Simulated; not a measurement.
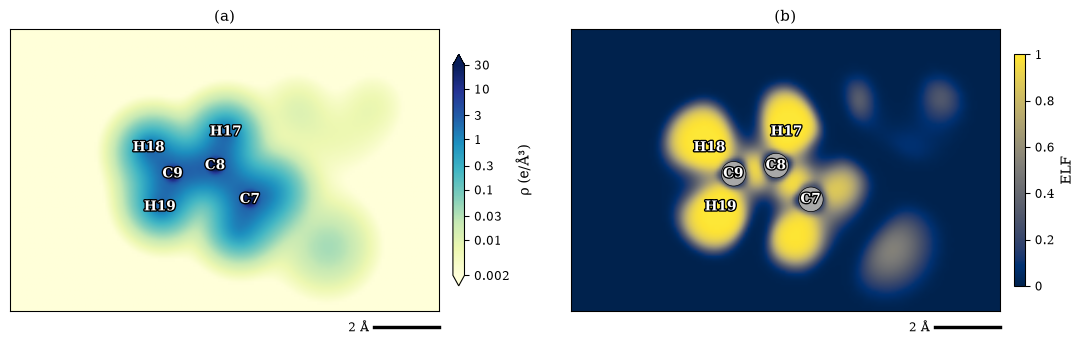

*C6H10Cl2Ge (SMILES C=C[CH2][Ge]([Cl])([Cl])[CH2]C=C). (a) electron density; (b) ELF on the plane of atoms C7, C8 and H17. Grey discs cover the atomic cores in the ELF map.*

Geometry: PBE0-D4/def2-TZVP.

These are results of RKS PBE0-D4/def2-TZVPP, not measurements.

Input

```
crystal:
  periodic: [false, false, false]
  atoms:
    - {symbol: C, position_ang: [-2.845374, -0.230885, -1.402983]}
    - {symbol: C, position_ang: [-1.687595, -0.716633, -0.972572]}
    - {symbol: C, position_ang: [-1.334833, -0.940220, 0.454327]}
    - {symbol: Ge, position_ang: [-0.299457, 0.568195, 1.149247]}
    - {symbol: Cl, position_ang: [-1.651377, 2.221789, 1.449420]}
    - {symbol: Cl, position_ang: [0.469884, 0.025958, 3.089981]}
    - {symbol: C, position_ang: [1.200399, 1.190205, 0.056616]}
    - {symbol: C, position_ang: [2.035907, 0.041553, -0.382689]}
    - {symbol: C, position_ang: [3.149893, -0.361781, 0.215671]}
    - {symbol: H, position_ang: [-3.030253, -0.070072, -2.458064]}
    - {symbol: H, position_ang: [-3.645747, 0.022457, -0.715272]}
    - {symbol: H, position_ang: [-0.913562, -0.949253, -1.701135]}
    - {symbol: H, position_ang: [-0.718391, -1.830945, 0.596254]}
    - {symbol: H, position_ang: [-2.217638, -1.022606, 1.090866]}
    - {symbol: H, position_ang: [0.766308, 1.735291, -0.784807]}
    - {symbol: H, position_ang: [1.757935, 1.894022, 0.677182]}
    - {symbol: H, position_ang: [1.673855, -0.513839, -1.245545]}
    - {symbol: H, position_ang: [3.700413, -1.222961, -0.142878]}
    - {symbol: H, position_ang: [3.547933, 0.155125, 1.082881]}
basis:
  gaussian: {orbitals: def2-TZVPP}
hamiltonian: {xc: pbe0, dispersion: d4}
output: {orbitals: {seedname: orbitals}}
```

Launched as:

```sh
dft run in.yaml --threads 4 --pin off --events-out ev --progress --plain --max-ram 46080MiB --backend cuda --devices 0, --max-vram 37GiB
```

### Interpret the plot.

The section cuts through C and H sites. C–C (1.33 Å): the density is about 2.4 e/Å³ at the midpoint; the ELF peaks at about 0.95 between the atoms (a short, multiple covalent bond). C–H (1.09 Å): ρ is about 2 e/Å³ halfway; the ELF climbs to about 1 towards the hydrogen, as it does in any bond to H (a covalent bond by its length). C–C (1.49 Å): the density is about 1.8 e/Å³ at the midpoint; the ELF peaks at about 0.95 between the atoms: localised, covalent bonding.

Run time: the PBE0-D4/def2-TZVPP single point behind this (19 atoms in its input) took 2.7 s of wall time on one NVIDIA H100 GPU, with 4 threads of AMD EPYC 7R13. The host and GPU were shared, and the program was a development build.
